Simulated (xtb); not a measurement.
**Geometry relaxation, with input and output: BSiNH6 (charge −1) (part 1 of 5)**

The run: geometry relaxation of BSiNH6, charge −1, multiplicity 2. Method and program: GFN1-xTB, ALPB solvent hexane (xtb 6.7.1).

The geometry is that of the parent species in another charge or spin state. The geometry comes from this level: RDKit embedding + MMFF94.

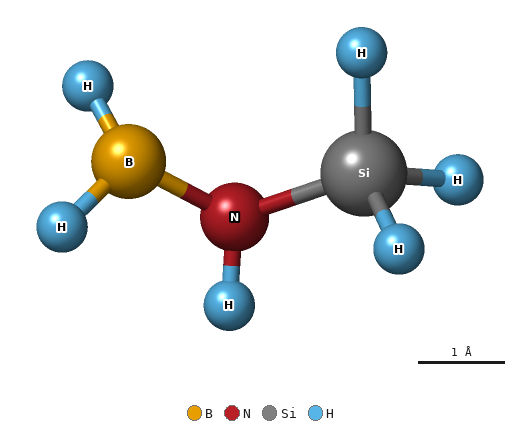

The structure as given in the input (ball-and-stick view, seen on its broad side). Bond lengths as drawn: B–H 1.19 Å, B–N 1.53 Å, H–N 1.03 Å, H–Si 1.48 Å and N–Si 1.77 Å.

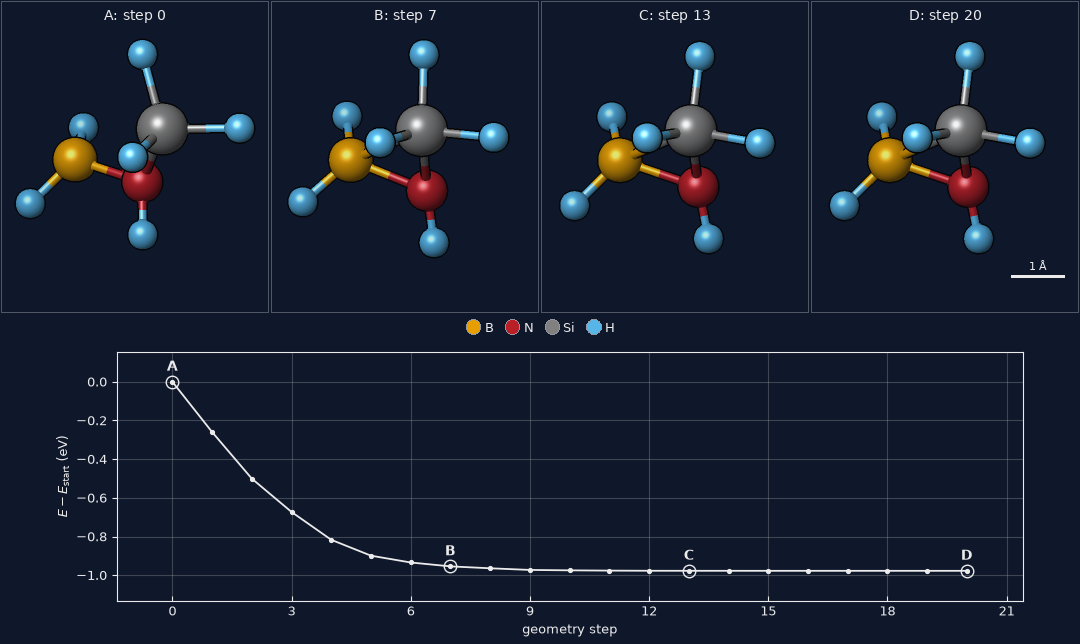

Frames of the relaxation (ball-and-stick view, seen at a tilt) above the curves, on which the letters mark them (steps are counted from 0).

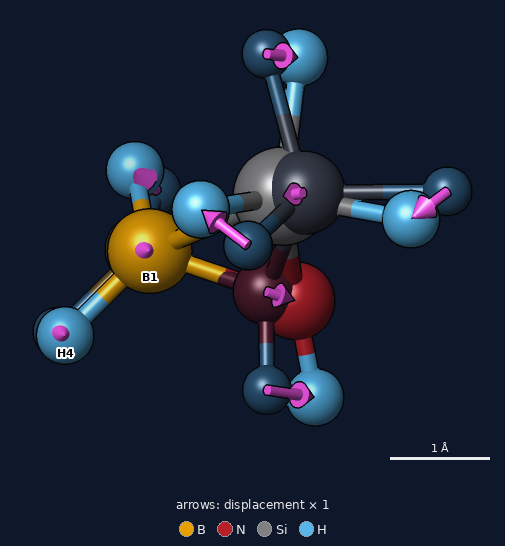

Start (faint) and end (solid) with the displacements as pink arrows, at true length (ball-and-stick view, seen at a tilt). The two geometries are laid on each other by the best rigid fit. The atom that moves furthest after the best rigid fit is H6 (0.72 Å). By element the largest moves are H 0.72 Å, B 0.37 Å, N 0.36 Å, Si 0.30 Å. Distances before and after: B1–Si3 2.761 → 2.142 Å, B1–N2 1.525 → 1.583 Å, N2–Si3 1.774 → 1.744 Å, N2–H6 1.034 → 1.008 Å. New bonds form: B1–Si3 (2.76 → 2.14 Å). Among the angles that change: B1–N2–Si3 113.4° → 80.0°, Si3–N2–H6 110.9° → 133.6°, N2–Si3–H8 112.9° → 129.4°. Over 20 geometry steps the energy falls by 0.977 eV. (Atoms are counted from 1 in the order of the input.)

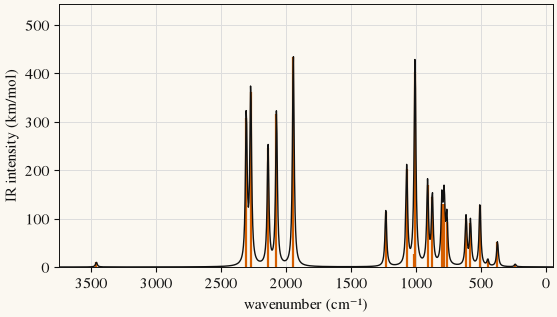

Harmonic infrared spectrum, unscaled: sticks (degenerate modes added up, dark ones marked on the axis) with a Lorentzian envelope of 16 cm⁻¹ full width, scaled to the tallest stick. 21 modes from 233 to 3458 cm⁻¹, none imaginary. The strongest line is at 1942 cm⁻¹ (434 km/mol).

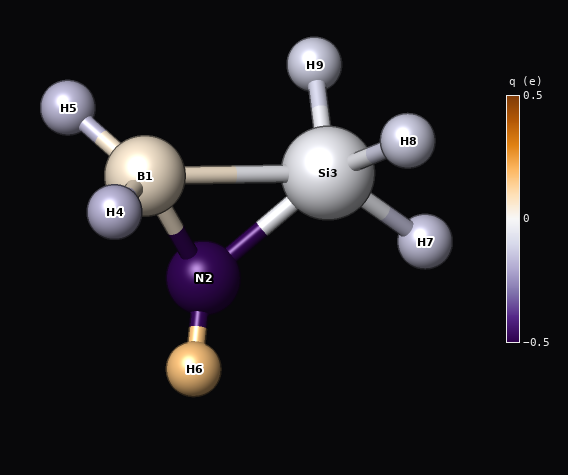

Mulliken charges, as the colour of each atom (ball-and-stick view, seen at a tilt; atoms are numbered from 1 in the order of the input). By element: B +0.06, N −0.48, Si −0.04 and H −0.17 to +0.16 e.

The input that produced these results follows, with the program's output.

## Input
```python
from pathlib import Path
import subprocess as sp
from rdkit import Chem
from rdkit.Chem import AllChem

smiles = "BN[SiH3]"
molecule = Chem.AddHs(Chem.MolFromSmiles(smiles))
params = AllChem.ETKDGv3()
params.randomSeed = 990
AllChem.EmbedMolecule(molecule, params)
AllChem.MMFFOptimizeMolecule(molecule)
Path("mol.xyz").write_text(Chem.MolToXYZBlock(molecule))

cmd = ["xtb", "mol.xyz", "--dipole", "--ohess", "vtight", "-c", "-1", "--uhf", "1", "--alpb", "hexane", "-I", "xcontrol", "--gfn", "1"]
with open("xtb.out", "w") as log:
    sp.run(cmd, stdout=log, stderr=sp.DEVNULL)
print(open("xtb.out").read())
```

## File xcontrol
```
$opt
   engine=rf
$end
```

## File mol.xyz
```
9

B     -1.538681    0.028955    0.029183
N     -0.219232   -0.501377   -0.522578
Si     1.204395    0.326453    0.136975
H     -2.189434   -0.778508    0.616295
H     -2.150060    0.745061   -0.700338
H     -0.125561   -1.526990   -0.429072
H      2.295990    0.288172   -0.865110
H      1.753600   -0.342104    1.339935
H      0.968984    1.760339    0.394711
```

Launched with:
```bash
python calc.py
```

## Log
```
* xtb version 6.7.1
   ID    Z sym.   atoms
    1    5 B      1
    2    7 N      2
    3   14 Si     3
    4    1 H      4-9

           -------------------------------------------------
          |                Calculation Setup                |
           -------------------------------------------------

          program call               : xtb mol.xyz --dipole --ohess vtight -c -1 --uhf 1 --alpb hexane -I xcontrol --gfn 1
          coordinate file            : mol.xyz
          omp threads                :                     1

           -------------------------------------------------
          |                 G F N 1 - x T B                 |
           -------------------------------------------------

      * Hamiltonian:
        H0-scaling (s, p, d)           1.850000    2.250000    2.000000
        zeta-weighting                 0.000000
      * Dispersion:
        s8                             2.400000
        a1                             0.630000
        a2                             5.000000
        s9                             0.000000
      * Repulsion:
        kExp                           1.500000
        rExp                           1.000000
      * Coulomb:
        alpha                          2.000000
        third order                    atomic
        anisotropic                    false
      * Halogen bond correction:
        rad-scale                      1.300000
        damping                        0.440000

      * Solvation model:               ALPB
        Solvent                        hexane
        Parameter file                 internal GFN1-xTB/ALPB
        Dielectric constant                1.8800E+00
        Reference state                gsolv [1 M gas/solution]
        Free energy shift                  4.1595E-03 Eh       2.6101E+00 kcal/mol
        Temperature                        2.9815E+02 K
        Density                            6.6000E-01 kg/L
        Solvent mass                       8.6180E+01 g/mol
        Interaction kernel             P16
        Born radius scaling (c1)           1.4775E+00
        Born radii integrator          GBOBC
        Born offset                        0.0000E+00 a0       0.0000E+00 AA
        H-bond correction              false
        Ion screening                  false
        Surface tension                    1.0000E-05 Eh       1.5569E+01 dyn/cm
        Grid points                               230 per atom

          ...................................................
          :                      SETUP                      :
          :.................................................:
          :  # basis functions                  30          :
          :  # atomic orbitals                  29          :
          :  # shells                           19          :
          :  # electrons                        19          :
          :  # halogen bonds                     0          :
          :  max. iterations                   250          :
          :  Hamiltonian                  GFN1-xTB          :
          :  restarted?                      false          :
          :  GBSA solvation                   true          :
          :  PC potential                    false          :
          :  electronic temp.          300.0000000     K    :
          :  accuracy                    1.0000000          :
          :  -> integral cutoff          0.2500000E+02      :
          :  -> integral neglect         0.1000000E-07      :
          :  -> SCF convergence          0.1000000E-05 Eh   :
          :  -> wf. convergence          0.2000000E-04 e    :
          :  Broyden damping             0.4000000          :
          :  net charge                         -1          :
          :  unpaired electrons                  1          :
          ...................................................

 iter      E             dE          RMSdq      gap      omega  full diag
   1     -9.9376875 -0.993769E+01  0.772E+00    1.59       0.0  T
   2     -9.9630343 -0.253469E-01  0.458E+00    1.14       1.0  T
   3     -9.9621968  0.837515E-03  0.734E-01    0.75       1.0  T
   4     -9.9636166 -0.141983E-02  0.133E-01    1.01       1.0  T
   5     -9.9637373 -0.120713E-03  0.245E-02    0.97       1.4  T
   6     -9.9637378 -0.505896E-06  0.647E-03    0.96       5.2  T
   7     -9.9637383 -0.493772E-06  0.138E-03    0.97      24.1  T
   8     -9.9637384 -0.892540E-08  0.177E-04    0.96     188.1  T
   9     -9.9637384 -0.546816E-10  0.614E-05    0.96     543.3  T

   *** convergence criteria satisfied after 9 iterations ***

         #    Occupation            Energy/Eh            Energy/eV
      -------------------------------------------------------------
         1        2.0000           -0.5949565             -16.1896
       ...           ...                  ...                  ...
         4        2.0000           -0.3795024             -10.3268
         5        2.0000           -0.3656117              -9.9488
         6        2.0000           -0.3619146              -9.8482
         7        2.0000           -0.3153010              -8.5798
         8        2.0000           -0.3106140              -8.4522
         9        2.0000           -0.2665240              -7.2525
        10        1.0000           -0.1062585              -2.8914 (HOMO)
        11                         -0.0708087              -1.9268 (LUMO)
        12                         -0.0430816              -1.1723
        13                         -0.0382853              -1.0418
        14                          0.0333836               0.9084
        15                          0.0392934               1.0692
       ...                                ...                  ...
        29                          1.4703965              40.0115
      -------------------------------------------------------------
                  HL-Gap            0.0354498 Eh            0.9646 eV
             Fermi-level           -0.1374624 Eh           -3.7405 eV

 SCC (total)                   0 d,  0 h,  0 min,  0.007 sec
 SCC setup                      ...        0 min,  0.000 sec (  3.995%)
 Dispersion                     ...        0 min,  0.000 sec (  0.493%)
 classical contributions        ...        0 min,  0.000 sec (  0.169%)
 integral evaluation            ...        0 min,  0.002 sec ( 23.162%)
 iterations                     ...        0 min,  0.002 sec ( 26.254%)
 molecular gradient             ...        0 min,  0.003 sec ( 43.738%)
 printout                       ...        0 min,  0.000 sec (  2.005%)

         :::::::::::::::::::::::::::::::::::::::::::::::::::::
         ::                     SUMMARY                     ::
         :::::::::::::::::::::::::::::::::::::::::::::::::::::
         :: total energy              -9.883513776249 Eh    ::
         :: total w/o Gsasa/hb        -9.881475679636 Eh    ::
         :: gradient norm              0.075880717651 Eh/a0 ::
         :: HOMO-LUMO gap              0.964639043350 eV    ::
         ::.................................................::
         :: SCC energy                -9.963738352410 Eh    ::
         :: -> electrostatic           0.134430205110 Eh    ::
         :: -> Gsolv                  -0.046191454341 Eh    ::
         ::    -> Gelec               -0.044153357728 Eh    ::
         ::    -> Gsasa               -0.006197585317 Eh    ::
         ::    -> Ghb                  0.000000000000 Eh    ::
         ::    -> Gshift               0.004159488704 Eh    ::
         :: repulsion energy           0.082508564209 Eh    ::
         :: dispersion energy         -0.002283988048 Eh    ::
         :: halogen bond corr.         0.000000000000 Eh    ::
         :: add. restraining           0.000000000000 Eh    ::
         :: total charge              -1.000000000000 e     ::
         :::::::::::::::::::::::::::::::::::::::::::::::::::::

      -----------------------------------------------------------
     |                   =====================                   |
     |                        A N C O P T                        |
     |                   =====================                   |
     |               Approximate Normal Coordinate               |
     |                Rational Function Optimizer                |
      -----------------------------------------------------------
      -----------------------------------------------------------
     |                   =====================                   |
     |                        A N C O P T                        |
     |                   =====================                   |
     |               Approximate Normal Coordinate               |
     |                Rational Function Optimizer                |
      -----------------------------------------------------------

          ...................................................
          :                      SETUP                      :
          :.................................................:
          :   optimization level         verytight          :
          :   max. optcycles                   200          :
          :   ANC micro-cycles                  20          :
          :   degrees of freedom                21          :
          :.................................................:
          :   RF solver                   davidson          :
          :   write xtbopt.log                true          :
          :   linear?                        false          :
          :   energy convergence         0.1000000E-06 Eh   :
          :   grad. convergence          0.2000000E-03 Eh/α :
          :   maxmium RF displ.          1.0000000          :
          :   Hlow (freq-cutoff)         0.1000000E-01      :
          :   Hmax (freq-cutoff)         5.0000000          :
          :   S6 in model hess.         20.0000000          :
          ...................................................

generating ANC from exact Hessian ...
Using Lindh-Hessian (1995)
 Shifting diagonal of input Hessian by    7.5739644347694859E-003
 Lowest  eigenvalues of input Hessian
    0.000000    0.000000    0.000000    0.000000    0.000000    0.000000
    0.010000    0.011332    0.015302    0.025196    0.025295    0.029157
    0.033859    0.036229    0.042522    0.051232    0.081384    0.111422
 Highest eigenvalues
    0.544781    0.589749    0.730593    0.803029    1.155620    1.210599

........................................................................
.............................. CYCLE    1 ..............................
........................................................................
```

Run time: the xtb run behind this (9 atoms in its input) needed 1.2 s (wall time) on one thread of Intel Xeon Platinum 8375C (Ice Lake). The host was shared with other jobs.
